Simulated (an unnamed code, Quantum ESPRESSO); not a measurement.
# Gate doping of 1T-SnSTe, 1 layer, part 3 of 7

Wanted: induced charge and band edges of 1T-SnSTe, 1 layer beside a charged plate.

Quantum ESPRESSO 7.5; plane-wave DFT, PBE, GBRV ultrasoft pseudopotentials; geometry by the unnamed code with PAW datasets.

So far. Step 3 (Ground state: neutral sheet, no gate): By band count these two levels touch or overlap: there is no gap, and they are no band edges. Step 3 (Ground state: neutral sheet, no gate): The run needed 15 iterations to bring the estimated error under 1e-07 Ry.

## Step 6: Band structure: neutral sheet, no gate

The density is frozen and the levels are solved along a path.

File g0.bands.in:

```
&control
  prefix = 'g0.bands'
  outdir = './out'
  pseudo_dir = './pseudo'
  calculation = 'bands'
  tefield = .true.
  dipfield = .true.
/
&system
  ibrav = 0
  nat = 3
  ntyp = 3
  ecutwfc = 40
  ecutrho = 200
  occupations = 'smearing'
  smearing = 'fd'
  degauss = 0.004
  edir = 3
  emaxpos = 0.225408
  eopreg = 0.01
  eamp = 0.0
  nbnd = 19
/
&electrons
  conv_thr = 1e-07
  mixing_beta = 0.4
  electron_maxstep = 120
  mixing_mode = 'local-TF'
/
ATOMIC_SPECIES
  Te  127.6000  te_pbe_v1.uspp.F.UPF
  Sn  118.7100  sn_pbe_v1.4.uspp.F.UPF
  S   32.0600  s_pbe_v1.4.uspp.F.UPF
CELL_PARAMETERS angstrom
  3.89644079418084 0.00000000000000 0.00000000000000
  -1.94822039709042 3.37441671210262 0.00000000000000
  0.00000000000000 0.00000000000000 24.43052284750000
ATOMIC_POSITIONS crystal
  Te  0.666666666667 0.333333333333 0.433313030586
  Sn  -0.000000000000 -0.000000000000 0.510818824891
  S   0.333333333333 0.666666666667 0.569000660523
K_POINTS crystal_b
4
  0.0000000000 0.0000000000 0.0000000000 14
  0.5000000000 0.0000000000 0.0000000000 14
  0.3333333333 0.3333333333 0.0000000000 14
  0.0000000000 0.0000000000 0.0000000000 1
```

Run with:

```console
$ cp -r out/g0.save out/g0.bands.save
$ cp out/g0.xml out/g0.bands.xml
$ OMP_NUM_THREADS=1 mpirun -n 4 pw.x -nk 4 -in g0.bands.in > g0.bands.out
```

Output:

```text
[banner, memory and clock lines left out]
Program PWSCF v.7.5 starts

          URL

     Presently no symmetry can be used with electric field

     Atomic positions and unit cell read from directory:
     ./out/g0.bands.save/

     G-vector sticks info

     bravais-lattice index     =            0
     lattice parameter (alat)  =       7.3632  a.u.
     unit-cell volume          =    2167.6849 (a.u.)^3
     number of atoms/cell      =            3
     number of atomic types    =            3
     number of electrons       =        26.00
     number of Kohn-Sham states=           19
     kinetic-energy cutoff     =      40.0000  Ry
     charge density cutoff     =     200.0000  Ry
     Exchange-correlation=  SLA  PW   PBX  PBC
                           (   1   4   3   4   0   0   0)

     celldm(1)=   7.363206  celldm(2)=   0.000000  celldm(3)=   0.000000
     celldm(4)=   0.000000  celldm(5)=   0.000000  celldm(6)=   0.000000

     crystal axes: (cart. coord. in units of alat)
               a(1) = (   1.000000   0.000000   0.000000 )
               a(2) = (  -0.500000   0.866025   0.000000 )
               a(3) = (   0.000000   0.000000   6.269959 )

     reciprocal axes: (cart. coord. in units 2 pi/alat)
               b(1) = (  1.000000  0.577350 -0.000000 )
               b(2) = (  0.000000  1.154701  0.000000 )
               b(3) = (  0.000000 -0.000000  0.159491 )

     PseudoPot. # 1 for Te read from file:
     ./pseudo/te_pbe_v1.uspp.F.UPF
     Pseudo is Ultrasoft + core correction, Zval =  6.0
     Generated by new atomic code, or converted to UPF format
     Using radial grid of  891 points,  5 beta functions with:
                l(1) =   0
                l(2) =   0
                l(3) =   1
                l(4) =   1
                l(5) =   2
     Q(r) pseudized with  6 coefficients,  rinner =    1.800   1.800   1.800
                                                       1.800   1.800

     PseudoPot. # 2 for Sn read from file:
     ./pseudo/sn_pbe_v1.4.uspp.F.UPF
     Pseudo is Ultrasoft + core correction, Zval = 14.0
     Generated by new atomic code, or converted to UPF format
     Using radial grid of  891 points,  6 beta functions with:
                l(1) =   0
                l(2) =   0
                l(3) =   1
                l(4) =   1
                l(5) =   2
                l(6) =   2
     Q(r) pseudized with  8 coefficients,  rinner =    1.350   1.350   1.350
                                                       1.350   1.350

     PseudoPot. # 3 for S  read from file:
     ./pseudo/s_pbe_v1.4.uspp.F.UPF
     Pseudo is Ultrasoft + core correction, Zval =  6.0
     Generated by new atomic code, or converted to UPF format
     Using radial grid of  907 points,  6 beta functions with:
                l(1) =   0
                l(2) =   0
                l(3) =   1
                l(4) =   1
                l(5) =   2
                l(6) =   2
     Q(r) pseudized with  8 coefficients,  rinner =    1.300   1.300   1.300
                                                       1.300   1.300

     atomic species   valence    mass     pseudopotential
     Te                6.00   127.60000     Te( 1.00)
     Sn               14.00   118.71000     Sn( 1.00)
     S                 6.00    32.06000     S ( 1.00)

     No symmetry found

   Cartesian axes

     site n.     atom                  positions (alat units)
         1        Te     tau(   1) = (   0.5000000   0.2886751   2.7168548  )
         2        Sn     tau(   2) = (   0.0000000   0.0000000   3.2028129  )
         3        S      tau(   3) = (  -0.0000000   0.5773503   3.5676106  )

     number of k points=    43  Fermi-Dirac smearing, width (Ry)=  0.0040
                       cart. coord. in units 2pi/alat
        k(    1) = (   0.0000000   0.0000000   0.0000000), wk =   0.0465116
        k(    2) = (   0.0357143   0.0206197   0.0000000), wk =   0.0465116
        k(    3) = (   0.0714286   0.0412393   0.0000000), wk =   0.0465116
        k(    4) = (   0.1071429   0.0618590   0.0000000), wk =   0.0465116
        k(    5) = (   0.1428571   0.0824786   0.0000000), wk =   0.0465116
        k(    6) = (   0.1785714   0.1030983   0.0000000), wk =   0.0465116
        k(    7) = (   0.2142857   0.1237179   0.0000000), wk =   0.0465116
        k(    8) = (   0.2500000   0.1443376   0.0000000), wk =   0.0465116
        k(    9) = (   0.2857143   0.1649572   0.0000000), wk =   0.0465116
        k(   10) = (   0.3214286   0.1855769   0.0000000), wk =   0.0465116
        k(   11) = (   0.3571429   0.2061965   0.0000000), wk =   0.0465116
        k(   12) = (   0.3928571   0.2268162   0.0000000), wk =   0.0465116
        k(   13) = (   0.4285714   0.2474358   0.0000000), wk =   0.0465116
        k(   14) = (   0.4642857   0.2680555   0.0000000), wk =   0.0465116
        k(   15) = (   0.5000000   0.2886751   0.0000000), wk =   0.0465116
        k(   16) = (   0.4880952   0.3092948   0.0000000), wk =   0.0465116
        k(   17) = (   0.4761905   0.3299144   0.0000000), wk =   0.0465116
        k(   18) = (   0.4642857   0.3505341   0.0000000), wk =   0.0465116
        k(   19) = (   0.4523810   0.3711537   0.0000000), wk =   0.0465116
        k(   20) = (   0.4404762   0.3917734   0.0000000), wk =   0.0465116
        k(   21) = (   0.4285714   0.4123930   0.0000000), wk =   0.0465116
        k(   22) = (   0.4166667   0.4330127   0.0000000), wk =   0.0465116
        k(   23) = (   0.4047619   0.4536324   0.0000000), wk =   0.0465116
        k(   24) = (   0.3928571   0.4742520   0.0000000), wk =   0.0465116
        k(   25) = (   0.3809524   0.4948717   0.0000000), wk =   0.0465116
        k(   26) = (   0.3690476   0.5154913   0.0000000), wk =   0.0465116
        k(   27) = (   0.3571429   0.5361110   0.0000000), wk =   0.0465116
        k(   28) = (   0.3452381   0.5567306   0.0000000), wk =   0.0465116
        k(   29) = (   0.3333333   0.5773503   0.0000000), wk =   0.0465116
        k(   30) = (   0.3095238   0.5361110   0.0000000), wk =   0.0465116
        k(   31) = (   0.2857143   0.4948717   0.0000000), wk =   0.0465116
        k(   32) = (   0.2619048   0.4536324   0.0000000), wk =   0.0465116
        k(   33) = (   0.2380952   0.4123930   0.0000000), wk =   0.0465116
        k(   34) = (   0.2142857   0.3711537   0.0000000), wk =   0.0465116
        k(   35) = (   0.1904762   0.3299144   0.0000000), wk =   0.0465116
        k(   36) = (   0.1666667   0.2886751   0.0000000), wk =   0.0465116
        k(   37) = (   0.1428571   0.2474358   0.0000000), wk =   0.0465116
        k(   38) = (   0.1190476   0.2061965   0.0000000), wk =   0.0465116
[...]
k = 0.3571 0.2062 0.0000 (  9275 PWs)   bands (ev):

   -24.0643 -24.0193 -24.0148 -23.9889 -23.9880 -14.9313 -13.0435  -9.2365
    -6.6575  -5.1657  -5.0683  -3.6925  -2.7708  -2.0529   1.0336   2.0062
     2.4162   2.7292   3.9156

          k = 0.3929 0.2268 0.0000 (  9241 PWs)   bands (ev):

   -24.0673 -24.0189 -24.0160 -23.9867 -23.9857 -14.8153 -12.9362  -9.4313
    -6.8455  -5.1985  -5.1460  -3.6775  -2.8297  -2.2305   1.0308   1.9287
     2.4295   2.5892   4.1885

          k = 0.4286 0.2474 0.0000 (  9236 PWs)   bands (ev):

   -24.0695 -24.0186 -24.0169 -23.9849 -23.9841 -14.7224 -12.8504  -9.5906
    -6.9935  -5.2031  -5.1934  -3.6778  -2.8729  -2.3621   1.0176   1.8859
     2.4334   2.4612   4.5018

          k = 0.4643 0.2681 0.0000 (  9234 PWs)   bands (ev):

   -24.0709 -24.0185 -24.0175 -23.9837 -23.9830 -14.6619 -12.7946  -9.6952
    -7.0881  -5.2379  -5.1767  -3.6857  -2.8992  -2.4415   1.0045   1.8724
     2.3671   2.4335   4.8446

          k = 0.5000 0.2887 0.0000 (  9236 PWs)   bands (ev):

   -24.0714 -24.0185 -24.0177 -23.9833 -23.9827 -14.6409 -12.7751  -9.7317
    -7.1207  -5.2496  -5.1686  -3.6901  -2.9081  -2.4679   0.9992   1.8715
     2.3314   2.4332   5.1281

          k = 0.4881 0.3093 0.0000 (  9226 PWs)   bands (ev):

   -24.0712 -24.0186 -24.0175 -23.9834 -23.9827 -14.6391 -12.7724  -9.7326
    -7.1162  -5.2822  -5.1603  -3.6882  -2.9523  -2.4274   1.0303   1.8775
     2.3391   2.4231   5.1338

          k = 0.4762 0.3299 0.0000 (  9226 PWs)   bands (ev):

   -24.0706 -24.0192 -24.0172 -23.9837 -23.9828 -14.6340 -12.7644  -9.7355
    -7.1025  -5.3598  -5.1528  -3.6830  -3.0589  -2.3312   1.1195   1.8938
     2.3299   2.4306   5.1501

          k = 0.4643 0.3505 0.0000 (  9232 PWs)   bands (ev):

   -24.0697 -24.0200 -24.0165 -23.9843 -23.9829 -14.6256 -12.7513  -9.7405
    -7.0799  -5.4661  -5.1556  -3.6757  -3.1953  -2.2105   1.2552   1.9149
     2.2688   2.5058   5.1749

          k = 0.4524 0.3712 0.0000 (  9232 PWs)   bands (ev):

   -24.0684 -24.0212 -24.0157 -23.9851 -23.9830 -14.6142 -12.7335  -9.7479
    -7.0485  -5.5915  -5.1702  -3.6692  -3.3420  -2.0814   1.4220   1.9301
     2.1932   2.6352   5.2060

          k = 0.4405 0.3918 0.0000 (  9220 PWs)   bands (ev):

   -24.0668 -24.0227 -24.0146 -23.9860 -23.9832 -14.6002 -12.7114  -9.7582
    -7.0086  -5.7267  -5.1990  -3.6712  -3.4790  -1.9548   1.6042   1.9196
     2.1377   2.8168   5.2410

          k = 0.4286 0.4124 0.0000 (  9222 PWs)   bands (ev):

   -24.0649 -24.0244 -24.0134 -23.9871 -23.9835 -14.5841 -12.6859  -9.7717
    -6.9606  -5.8630  -5.2452  -3.7118  -3.5656  -1.8395   1.7816   1.8753
     2.1279   3.0488   5.2767

          k = 0.4167 0.4330 0.0000 (  9228 PWs)   bands (ev):

   -24.0628 -24.0263 -24.0119 -23.9884 -23.9838 -14.5664 -12.6577  -9.7884
    -6.9054  -5.9928  -5.3124  -3.8005  -3.5837  -1.7421   1.7838   1.9747
     2.1566   3.3239   5.3082

          k = 0.4048 0.4536 0.0000 (  9228 PWs)   bands (ev):

   -24.0606 -24.0284 -24.0102 -23.9898 -23.9841 -14.5479 -12.6279  -9.8083
    -6.8442  -6.1094  -5.4019  -3.8848  -3.5802  -1.6669   1.7169   2.0949
     2.2400   3.6305   5.3268

          k = 0.3929 0.4743 0.0000 (  9212 PWs)   bands (ev):

   -24.0584 -24.0306 -24.0084 -23.9912 -23.9844 -14.5294 -12.5980  -9.8307
    -6.7794  -6.2064  -5.5118  -3.9460  -3.5735  -1.6149   1.6618   2.1472
     2.3816   3.9542   5.3214

          k = 0.3810 0.4949 0.0000 (  9214 PWs)   bands (ev):

   -24.0561 -24.0329 -24.0065 -23.9927 -23.9847 -14.5118 -12.5695  -9.8544
    -6.7160  -6.2767  -5.6365  -3.9830  -3.5678  -1.5844   1.6232   2.1772
     2.5218   4.2780   5.2949

          k = 0.3690 0.5155 0.0000 (  9214 PWs)   bands (ev):

   -24.0540 -24.0350 -24.0045 -23.9943 -23.9851 -14.4962 -12.5442  -9.8776
    -6.6629  -6.3103  -5.7687  -4.0004  -3.5650  -1.5708   1.6006   2.1982
     2.6352   4.5798   5.2636

          k = 0.3571 0.5361 0.0000 (  9224 PWs)   bands (ev):

   -24.0522 -24.0369 -24.0026 -23.9959 -23.9854 -14.4836 -12.5238  -9.8978
    -6.6309  -6.2976  -5.8997  -4.0044  -3.5652  -1.5684   1.5908   2.2120
     2.7124   4.8327   5.2246

          k = 0.3452 0.5567 0.0000 (  9206 PWs)   bands (ev):

   -24.0509 -24.0382 -24.0008 -23.9974 -23.9856 -14.4752 -12.5104  -9.9120
    -6.6193  -6.2442  -6.0190  -4.0018  -3.5674  -1.5709   1.5891   2.2192
     2.7534   5.0144   5.1773

          k = 0.3333 0.5774 0.0000 (  9174 PWs)   bands (ev):

   -24.0504 -24.0387 -23.9996 -23.9985 -23.9857 -14.4721 -12.5056  -9.9174
    -6.6172  -6.1946  -6.0893  -3.9996  -3.5689  -1.5727   1.5899   2.2210
     2.7650   5.1020   5.1369

          k = 0.3095 0.5361 0.0000 (  9216 PWs)   bands (ev):

   -24.0518 -24.0371 -24.0020 -23.9967 -23.9852 -14.4863 -12.5267  -9.8912
    -6.6266  -6.2887  -5.9097  -4.0178  -3.5561  -1.5592   1.5776   2.2194
     2.7366   4.9568   5.0836

          k = 0.2857 0.4949 0.0000 (  9229 PWs)   bands (ev):

   -24.0543 -24.0342 -24.0045 -23.9961 -23.9841 -14.5330 -12.5907  -9.8057
    -6.6584  -6.2853  -5.6563  -4.0730  -3.5137  -1.5124   1.5335   2.2199
     2.6835   4.6846   4.9038

          k = 0.2619 0.4536 0.0000 (  9241 PWs)   bands (ev):

   -24.0561 -24.0313 -24.0065 -23.9966 -23.9831 -14.6148 -12.6921  -9.6618
    -6.6597  -6.1961  -5.3882  -4.1304  -3.4568  -1.4358   1.4795   2.1982
     2.6328   4.3946   4.6994

          k = 0.2381 0.4124 0.0000 (  9263 PWs)   bands (ev):

   -24.0570 -24.0288 -24.0079 -23.9977 -23.9829 -14.7290 -12.8207  -9.4712
    -6.5837  -6.0807  -5.1228  -4.1412  -3.4031  -1.3415   1.4504   2.1160
     2.5950   4.1456   4.4832

          k = 0.2143 0.3712 0.0000 (  9265 PWs)   bands (ev):

   -24.0566 -24.0269 -24.0086 -23.9989 -23.9840 -14.8683 -12.9658  -9.2521
    -6.4210  -5.9662  -4.8735  -4.0759  -3.3538  -1.2424   1.4637   1.9666
     2.5639   3.9251   4.2159

          k = 0.1905 0.3299 0.0000 (  9285 PWs)   bands (ev):

   -24.0551 -24.0259 -24.0087 -24.0000 -23.9863 -15.0223 -13.1187  -9.0251
    -6.1863  -5.8442  -4.6411  -3.9550  -3.2851  -1.1490   1.5098   1.7731
     2.5325   3.7041   3.9450

          k = 0.1667 0.2887 0.0000 (  9289 PWs)   bands (ev):

   -24.0527 -24.0257 -24.0082 -24.0010 -23.9894 -15.1806 -13.2718  -8.8125
    -5.9314  -5.6545  -4.4179  -3.8486  -3.1494  -1.0693   1.5129   1.6075
     2.5033   3.4666   3.7238

          k = 0.1429 0.2474 0.0000 (  9297 PWs)   bands (ev):

   -24.0497 -24.0264 -24.0072 -24.0019 -23.9930 -15.3337 -13.4184  -8.6345
    -5.7073  -5.3381  -4.2087  -3.7883  -2.9303  -1.0126   1.3273   1.6006
     2.4707   3.2193   3.5654

          k = 0.1190 0.2062 0.0000 (  9299 PWs)   bands (ev):

   -24.0465 -24.0280 -24.0058 -24.0030 -23.9962 -15.4739 -13.5526  -8.5038
    -5.4616  -4.9637  -4.0641  -3.6872  -2.6731  -0.9960   1.1528   1.5625
     2.3872   3.0023   3.4235

          k = 0.0952 0.1650 0.0000 (  9291 PWs)   bands (ev):

   -24.0434 -24.0301 -24.0053 -24.0036 -23.9981 -15.5953 -13.6693  -8.4207
    -5.1614  -4.6187  -4.0380  -3.4303  -2.4293  -1.0486   1.0481   1.4833
     2.1951   2.8307   3.2626

          k = 0.0714 0.1237 0.0000 (  9289 PWs)   bands (ev):

   -24.0406 -24.0325 -24.0073 -24.0021 -23.9989 -15.6935 -13.7642  -8.3754
    -4.8192  -4.3613  -4.0650  -3.0425  -2.2321  -1.1950   1.0353   1.3846
     1.9138   2.6605   3.1100

          k = 0.0476 0.0825 0.0000 (  9301 PWs)   bands (ev):

   -24.0385 -24.0346 -24.0091 -24.0006 -23.9992 -15.7657 -13.8343  -8.3545
    -4.4750  -4.2003  -4.0981  -2.5953  -2.0953  -1.4179   1.0237   1.3195
     1.6339   2.4899   2.9964

          k = 0.0238 0.0412 0.0000 (  9331 PWs)   bands (ev):

   -24.0371 -24.0361 -24.0102 -23.9997 -23.9993 -15.8097 -13.8772  -8.3467
    -4.1983  -4.1266  -4.1102  -2.1940  -2.0190  -1.6467   0.8421   1.3830
     1.4753   2.3631   2.9264

          k = 0.0000 0.0000 0.0000 (  9351 PWs)   bands (ev):

   -24.0367 -24.0367 -24.0106 -23.9993 -23.9993 -15.8245 -13.8917  -8.3449
    -4.1326  -4.0865  -4.0865  -1.9961  -1.9961  -1.7733   0.7235   1.4323
     1.4323   2.3153   2.9022

     XML data file, pseudopotentials, collected wavefunctions

[key lines of the parts left out:]
Dipole field         -0.0006 Ry au,
```

Read from the output:

- valence top, on the run's zero: -1.996 eV
- conduction bottom, on the run's zero: -2.468 eV

Band numbers count within the set of bands kept for display. The electronic bands at the labelled points (eV, zero at the Fermi level; # counts the bands kept):

```
point     #3     #4     #5     #6     #7    #8    #9   #10
    Γ  -1.86  -1.86   0.23   0.23   0.45  2.95  3.66  3.66
    M  -3.02  -2.94  -1.46  -0.68  -0.24  3.23  4.10  4.56
    K  -3.97  -3.86  -1.77  -1.34   0.65  3.82  4.45  4.99
    Γ  -1.86  -1.86   0.23   0.23   0.45  2.95  3.66  3.66
```

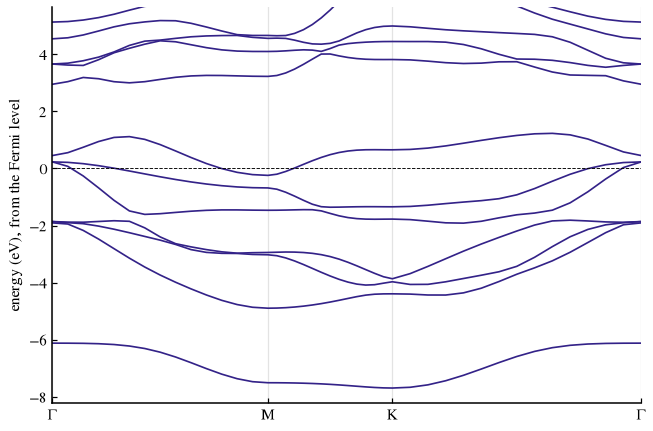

Electronic bands along the path.

By band count these two levels touch or overlap: there is no gap, and they are no band edges.

[end of part 3 of 7]

[Logs are printed without paths, hosts, clocks, repeated set-up lines and the standing remarks that a program may print on its own settings, such as how far it seeks lower states.]

[Hosts, paths, dates, database ids (printed as entryN), source tags and the programs' standing remarks are cut or masked in the printed files.]

[Maps of the electrostatic potential energy from the unnamed code leave out the sawtooth potential of an applied field or a dipole correction, so their vacuum need not be flat; planar profiles and work functions include it.]
